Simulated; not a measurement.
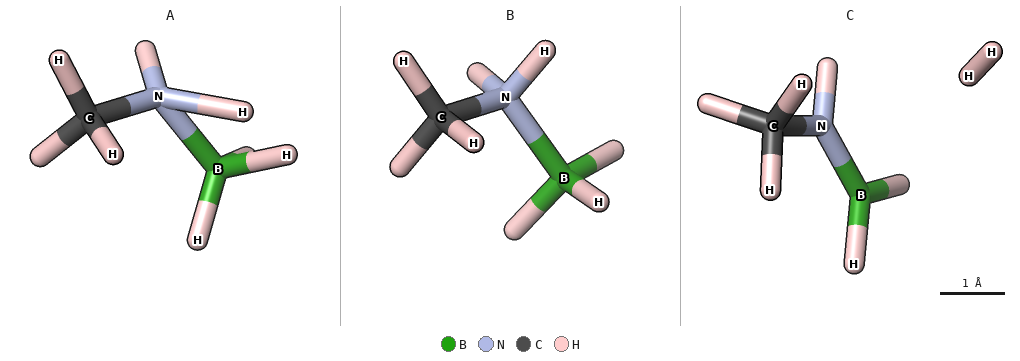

Three geometries of CH₈BN: a saddle point and the two minima that it joins, in shuffled order. A stick model, seen at a tilt. Sticks join atoms that are closer than about 1.2 times the sum of their covalent radii (a little more with hydrogen).

Stationary points at PBE0-D4/def2-TZVP, single-point energies with CCSD(T)/CBS, r2SCAN0-D4, RPA@PBE, r2SCAN-D4, wB97M-V, PBE-QIDH (def2-TZVPP where no basis is named). The energies are electronic, without zero-point or thermal terms, and both ends are the minima reached downhill from the saddle, with any fragments still in contact. CCSD(T)/CBS stands for a frozen-core estimate: MP2 correlation extrapolated from def2-TZVPP and def2-QZVPP, CCSD(T) minus MP2 from the smaller set.

Question: Which frame is the transition state, what reaction does it lead through, and what barrier is to be expected?

Answer: Frame A is the saddle point. Counted by bonded pieces, C holds CH₆BN + H₂ and B holds CH₈BN. From C over the saddle to B, bonds form: B–H (4.05 → 1.37 → 1.21 Å), H–N (2.88 → 1.41 → 1.02 Å). A bond breaks: H–H (0.75 → 0.98 → 2.53 Å). The saddle has one imaginary mode, 1305i cm⁻¹. With CCSD(T)/CBS the barrier is 40.8 kcal/mol from C and 42.6 kcal/mol from B, and B lies 1.8 kcal/mol below C.

```csv
level,barrier from C (kcal/mol),barrier from B (kcal/mol),B less C (kcal/mol)
CCSD(T)/CBS,40.8,42.6,−1.8
r2SCAN0-D4,36.7,40.8,−4.1
RPA@PBE,42.1,43.5,−1.4
r2SCAN-D4,36.0,38.8,−2.8
wB97M-V,39.4,41.7,−2.3
PBE-QIDH,37.1,41.9,−4.7
```

Against CCSD(T)/CBS, RPA@PBE comes closest on the barrier from C (+1.3 kcal/mol) and r2SCAN-D4 misses most (−4.8 kcal/mol).

Limits of the set-up: the start holds two separate molecules, 2.7 Å apart at their closest, whose relative position is a soft coordinate.

Timing: 18 of the runs behind this (inputs of 11 atoms) needed 3 s to 2 min of wall time each (median 4.7 s), on 2 threads of Intel Xeon Platinum 8259CL. Among them: r2SCAN-D4/def2-TZVPP (3 runs), 3 to 3.4 s each; r2SCAN0-D4/def2-TZVPP (3 runs), 3.7 s each; wB97M-V/def2-TZVPP (3 runs), 7 to 7.5 s each; PBE0-D4/def2-TZVP vibrational analysis (3 runs), 1.7 to 2 min each. Launch command: `dft run in.yaml --threads 2 --pin off --events-out ev --progress --plain --max-ram 4352MiB`. This isn't a like-for-like benchmark. The hosts were shared, so the times are rough. The program was a development build.
